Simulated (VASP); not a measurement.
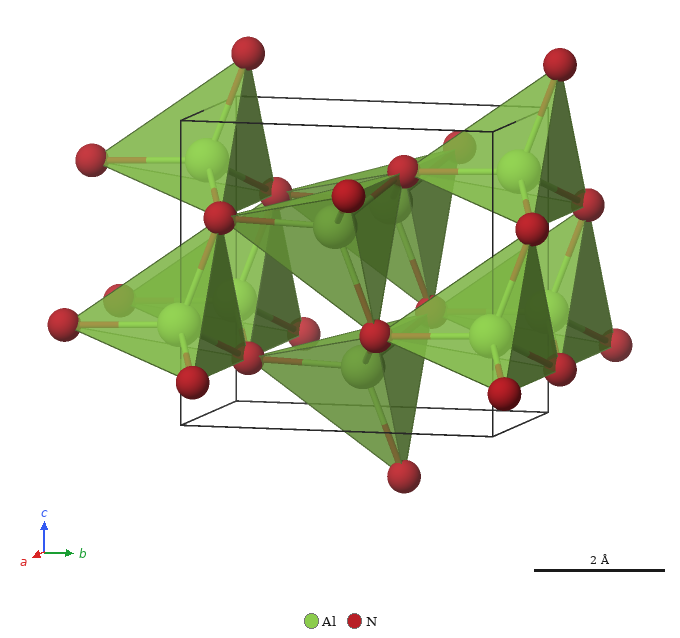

*The structure as given in the input (polyhedral view of the cell of the calculation, seen slightly off an axis; polyhedra are completed across the faces of the cell).*

# Potential calculation of AlN (part 1 of 2)

- system: AlN (Cmc2₁, 8 atoms in the cell)
- method: Kohn-Sham DFT of a periodic cell, LDA, VASP PAW LDA potentials, recommended, no spin polarisation (VASP 6.6.1)

The structure was built on a prototype by a generator; it need not be a known phase.

INCAR
```
SYSTEM = AlN
PREC = Accurate ; ENCUT = 220
EDIFF = 1E-6 ; ISMEAR = 0
SIGMA = 0.02 ; LREAL = .False.
LASPH = .True. ; NELM = 60
ALGO = Normal ; ISIF = 2
LWAVE = .False. ; LCHARG = .True.
LVHAR = .True. ; KPAR = 2
```

KPOINTS
```
Automatic mesh
0
Gamma
  3 2 2
  0 0 0
```

POSCAR
```
AlN                                     
1.0
    3.1022835425      0.0000000000      0.0000000000
    0.0000000000      5.0256993388      0.0000000000
    0.0000000000      0.0000000000      4.7575067779
  Al              N             
     4     4
Direct
     0.0000000000000000    0.9952484792139776    0.3297508596391055
     0.5000000000000000    0.9952484792139776    0.8297508596391058
     0.5000000000000000    0.4952484792139778    0.1702491403608945
     0.0000000000000000    0.4952484792139778    0.6702491403608942
     0.0000000000000000    0.6267515207860221    0.3152853490579802
     0.5000000000000000    0.6267515207860221    0.8152853490579803
     0.5000000000000000    0.1267515207860223    0.1847146509420198
     0.0000000000000000    0.1267515207860223    0.6847146509420197
```

Hardware: 2 threads of Intel Xeon @ 2.50GHz (Skylake/Cascade Lake), 64 GiB of memory available, shared host.

Launched with:
```bash
cat potpaw_LDA.64/Al/POTCAR potpaw_LDA.64/N/POTCAR > POTCAR
mpirun -np 2 vasp_std > vasp.out
```

OSZICAR
```
N       E                     dE             d eps       ncg     rms          rms(c)
DAV:   1     0.500066909941E+02    0.50007E+02   -0.91485E+03   344   0.684E+02
DAV:   2    -0.660081101623E+02   -0.11601E+03   -0.11041E+03   512   0.184E+02
DAV:   3    -0.706467584059E+02   -0.46386E+01   -0.46215E+01   406   0.379E+01
DAV:   4    -0.706775100950E+02   -0.30752E-01   -0.30749E-01   371   0.338E+00
DAV:   5    -0.706779646456E+02   -0.45455E-03   -0.45453E-03   401   0.364E-01    0.188E+01
DAV:   6    -0.643170177462E+02    0.63609E+01   -0.17546E+01   386   0.222E+01    0.101E+01
DAV:   7    -0.638015806680E+02    0.51544E+00   -0.11117E+00   399   0.539E+00    0.497E+00
DAV:   8    -0.636720995702E+02    0.12948E+00   -0.11854E-01   361   0.245E+00    0.324E-01
DAV:   9    -0.636695375150E+02    0.25621E-02   -0.91329E-03   396   0.533E-01    0.209E-01
DAV:  10    -0.636695123661E+02    0.25149E-04   -0.35089E-04   394   0.129E-01    0.701E-02
DAV:  11    -0.636695006429E+02    0.11723E-04   -0.44093E-05   386   0.471E-02    0.157E-02
DAV:  12    -0.636695000166E+02    0.62630E-06   -0.45698E-06   361   0.137E-02
   1 F= -.63669500E+02 E0= -.63669500E+02  d E =-.232186E-11
```

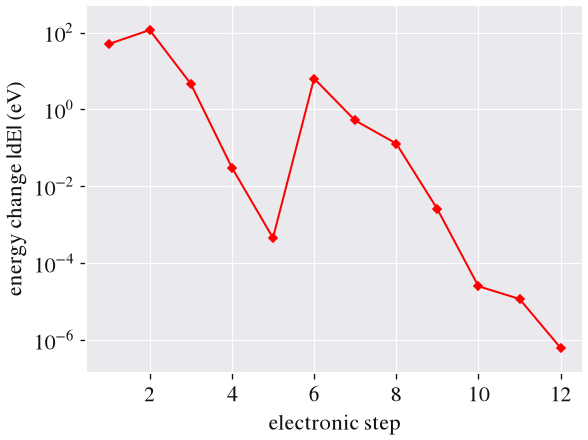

*Convergence of the self-consistent field: energy change |dE| against the electronic step.*

It takes 12 electronic steps. The density is held fixed in the first few steps, and dE rises again when its update begins.

Parts of OUTCAR
```
SYSTEM = AlN
   PREC = Accurate
   ENCUT = 220
   EDIFF = 1E-6
   ISMEAR = 0
   LREAL = .False.
   LASPH = .True.
   NELM = 60
   ISIF = 2

 ion  position               nearest neighbor table
   1  0.000  0.995  0.330-   8 1.81   7 1.82   7 1.82   5 1.85   2 2.84   2 2.84   2 2.84   2 2.84
                             4 2.99   4 2.99   3 3.05   3 3.05   3 3.05   3 3.05
   2  0.500  0.995  0.830-   7 1.81   8 1.82   8 1.82   6 1.85   1 2.84   1 2.84   1 2.84   1 2.84
                             3 2.99   3 2.99   4 3.05   4 3.05   4 3.05   4 3.05
   3  0.500  0.495  0.170-   6 1.81   5 1.82   5 1.82   7 1.85   4 2.84   4 2.84   4 2.84   4 2.84
                             2 2.99   2 2.99   1 3.05   1 3.05   1 3.05   1 3.05
   4  0.000  0.495  0.670-   5 1.81   6 1.82   6 1.82   8 1.85   3 2.84   3 2.84   3 2.84   3 2.84
                             1 2.99   1 2.99   2 3.05   2 3.05   2 3.05   2 3.05
   5  0.000  0.627  0.315-   4 1.81   3 1.82   3 1.82   1 1.85
   6  0.500  0.627  0.815-   3 1.81   4 1.82   4 1.82   2 1.85
   7  0.500  0.127  0.185-   2 1.81   1 1.82   1 1.82   3 1.85
   8  0.000  0.127  0.685-   1 1.81   2 1.82   2 1.82   4 1.85

  LATTYP: Found a simple orthorhombic cell.
 ALAT       =     3.1022835425
 B/A-ratio  =     1.5335499521
 C/A-ratio  =     1.6200000000

  Lattice vectors:

 A1 = (  -3.1022835425,   0.0000000000,   0.0000000000)
 A2 = (   0.0000000000,   0.0000000000,   4.7575067779)
 A3 = (   0.0000000000,   5.0256993388,   0.0000000000)

Analysis of symmetry for initial positions (statically):
=====================================================================
 Subroutine PRICEL returns following result:

  LATTYP: Found a base centered orthorhombic cell.
 ALAT       =     3.1022835425
 B/A-ratio  =     1.5335499521
 C/A-ratio  =     1.6200000000

  Lattice vectors:

 A1 = (   1.5511417712,   0.0000000000,   2.3787533890)
 A2 = (   1.5511417712,   0.0000000000,  -2.3787533889)
 A3 = (   0.0000000000,   5.0256993388,   0.0000000000)

   2 primitive cells build up your supercell.

 Routine SETGRP: Setting up the symmetry group for a
 simple orthorhombic supercell.

 Subroutine GETGRP returns: Found  4 space group operations
 (whereof  2 operations were pure point group operations)
 out of a pool of  8 trial point group operations.

The static configuration has the point symmetry C_1h.
 The point group associated with its full space group is C_2v.

Analysis of symmetry for dynamics (positions and initial velocities):
=====================================================================
 Subroutine PRICEL returns following result:

  LATTYP: Found a base centered orthorhombic cell.
 ALAT       =     3.1022835425
 B/A-ratio  =     1.5335499521
 C/A-ratio  =     1.6200000000

  Lattice vectors:

 A1 = (   1.5511417712,   0.0000000000,   2.3787533890)
 A2 = (   1.5511417712,   0.0000000000,  -2.3787533889)
 A3 = (   0.0000000000,   5.0256993388,   0.0000000000)

   2 primitive cells build up your supercell.

 Routine SETGRP: Setting up the symmetry group for a
 simple orthorhombic supercell.

 Subroutine GETGRP returns: Found  4 space group operations
 (whereof  2 operations were pure point group operations)
 out of a pool of  8 trial point group operations.

The dynamic configuration has the point symmetry C_1h.
 The point group associated with its full space group is C_2v.

 Subroutine INISYM returns: Found  4 space group operations
 (whereof  2 operations are pure point group operations),
 and found     2 'primitive' translations

----------------------------------------------------------------------------------------

                                     Primitive cell

  volume of cell :      37.0875

  direct lattice vectors                    reciprocal lattice vectors
     1.551141771  0.000000000  2.378753389     0.322343199  0.000000000  0.210194130
     1.551141771  0.000000000 -2.378753389     0.322343199  0.000000000 -0.210194130
     0.000000000  5.025699339  0.000000000     0.000000000  0.198977283  0.000000000

  length of vectors
     2.839807824  2.839807824  5.025699339     0.384820361  0.384820361  0.198977283

  position of ions in fractional coordinates (direct lattice)
     0.329750860  0.670249140  0.995248479
     0.670249140  0.329750860  0.495248479
     0.315285349  0.684714651  0.626751521
     0.684714651  0.315285349  0.126751521

  ion indices of the primitive-cell ions
   primitive index   ion index
                 1           1
                 2           4
                 3           5
                 4           8

----------------------------------------------------------------------------------------

 KPOINTS: Automatic mesh

Automatic generation of k-mesh.
 Grid dimensions read from file:
 generate k-points for:    3    2    2

 Generating k-lattice:

  Cartesian coordinates                     Fractional coordinates (reciprocal lattice)
     0.107447733  0.000000000  0.000000000     0.333333333  0.000000000  0.000000000
     0.000000000  0.099488642  0.000000000     0.000000000  0.500000000  0.000000000
     0.000000000  0.000000000  0.105097065     0.000000000  0.000000000  0.500000000

  Length of vectors
     0.107447733  0.099488642  0.105097065

  Shift w.r.t. Gamma in fractional coordinates (k-lattice)
     0.000000000  0.000000000  0.000000000

 Subroutine IBZKPT returns following result:
 ===========================================

 Found      8 irreducible k-points:

 Following reciprocal coordinates:
            Coordinates               Weight
  0.000000  0.000000  0.000000      1.000000
  0.333333  0.000000  0.000000      2.000000
  0.000000  0.500000  0.000000      1.000000
  0.333333  0.500000  0.000000      2.000000
  0.000000  0.000000  0.500000      1.000000
  0.333333  0.000000  0.500000      2.000000
  0.000000  0.500000  0.500000      1.000000
  0.333333  0.500000  0.500000      2.000000
   k-points           NKPTS =      8   k-points in BZ     NKDIM =      8   number of bands    NBANDS=     21
   number of dos      NEDOS =    301   number of ions     NIONS =      8
   total plane-waves  NPLWV =   9216
   dimension x,y,z NGX =    16 NGY =   24 NGZ =   24
   dimension x,y,z NGXF=    32 NGYF=   48 NGZF=   48
   ions per type =               4   4
   NGX,Y,Z   is equivalent  to a cutoff of   8.57,  7.94,  8.39 a.u.
   NGXF,Y,Z  is equivalent  to a cutoff of  17.15, 15.88, 16.77 a.u.
 SYSTEM =  AlN
   PREC   = accura    normal or accurate (medium, high low for compatibility)
   ISTART =      0    job   : 0-new  1-cont  2-samecut
   ICHARG =      2    charge: 1-file 2-atom 10-const
   ISPIN  =      1    spin polarized calculation?
   LNONCOLLINEAR =      F non collinear calculations
   LSORBIT =      F    spin-orbit coupling
   LASPH  =      T    aspherical Exc in radial PAW
   ENCUT  =  220.0 eV  16.17 Ry    4.02 a.u.   3.75  6.08  5.75*2*pi/ulx,y,z
   NELM   =     60;   NELMIN=  2; NELMDL= -5     # of ELM steps
   EDIFF  = 0.1E-05   stopping-criterion for ELM
   LREAL  =      F    real-space projection
   EDIFFG = 0.1E-04   stopping-criterion for IOM
   NSW    =      0    number of steps for IOM
   IBRION =     -1    ionic relax: 0-MD 1-quasi-New 2-CG
   NFREE  =      0    steps in history (QN), initial steepest desc. (CG)
   ISIF   =      2    stress and relaxation
   ISYM   =      2    0-nonsym 1-usesym 2-fastsym
   POTIM  = 0.5000    time-step for ionic-motion
   TEBEG  =    0.0;   TEEND  =   0.0 temperature during run
   PSTRESS=    0.0 pullay stress
   NELECT =      32.0000    total number of electrons
   NUPDOWN=      -1.0000    fix difference up-down
   EMIN   =  10.00;   EMAX   =-10.00  energy-range for DOS
   EFERMI =   0.00;   METHOD = LEGACY
   ISMEAR =     0;   SIGMA  =   0.02  broadening in eV -4-tet -1-fermi 0-gaus
   EFERMI_NEDOS =   21; number of points for ismear=-14 and -15
   IALGO  =     38    algorithm
   IMIX   =      4    mixing-type and parameters
     AMIX     =   0.40;   BMIX     =  1.00
     AMIX_MAG =   1.60;   BMIX_MAG =  1.00
  volume/ion in A,a.u.               =       9.27        62.57
  Fermi-wavevector in a.u.,A,eV,Ry     =   1.237008  2.337605 20.819468  1.530188
  Thomas-Fermi vector in A             =   2.371593
   LORBIT       =      0    0 simple, 1 ext, 2 COOP (PROOUT), +10 PAW based schemes
   GGA     = CA    functional components
   LHFCALC =     F    Hartree Fock is set to
   AEXX    =    0.0000 exact exchange contribution
   IVDW    =     0    specifies the selected vdW correction
   LEPSILON=     F    determine dielectric tensor
   LRPA    =     F    only Hartree local field effects (RPA)
 non-spin polarized calculation
 Gauss-broadening in eV      SIGMA  =   0.02
  energy-cutoff  :      220.00
  volume of cell :       74.17
 maximum number of plane-waves:       560
```

Timing: the VASP run behind this (8 atoms in its input) took 2.2 s on 2 MPI ranks of Intel Xeon Platinum 8259CL (Skylake/Cascade Lake). The machine was shared with other jobs.
